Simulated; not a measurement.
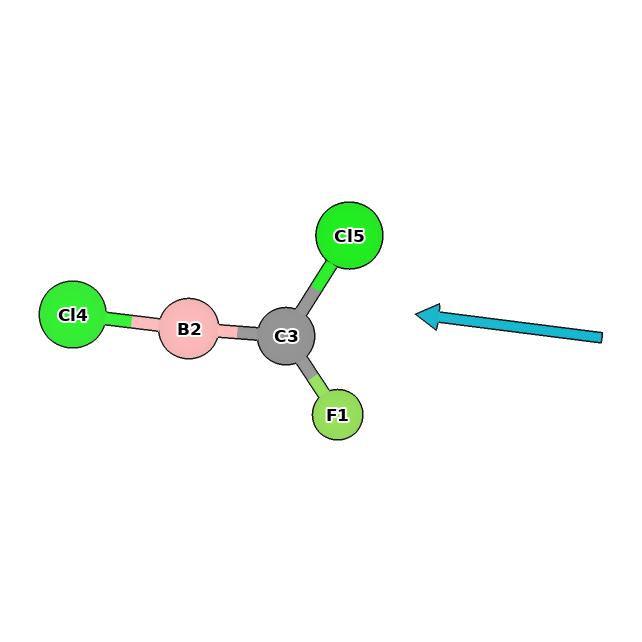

The arrow beside the molecule shows the direction of the dipole moment, from the negative to the positive end (its length means nothing). The computed structure is the end point of a PBE0-D4/def2-TZVP optimisation. No frequency run is at hand to confirm it as a minimum. Method: RKS PBE0-D4/def2-TZVP.

**How large is the dipole moment?**

2.20 D; it points from the side of F1, Cl5 to the side of Cl4 (the outermost atoms at the two ends).

Run time: the PBE0-D4/def2-TZVP run behind this (5 atoms in its input) needed 18 s on 2 threads of Intel Xeon 6975P-C. The host was shared, so the time is rough. The program was a development build.
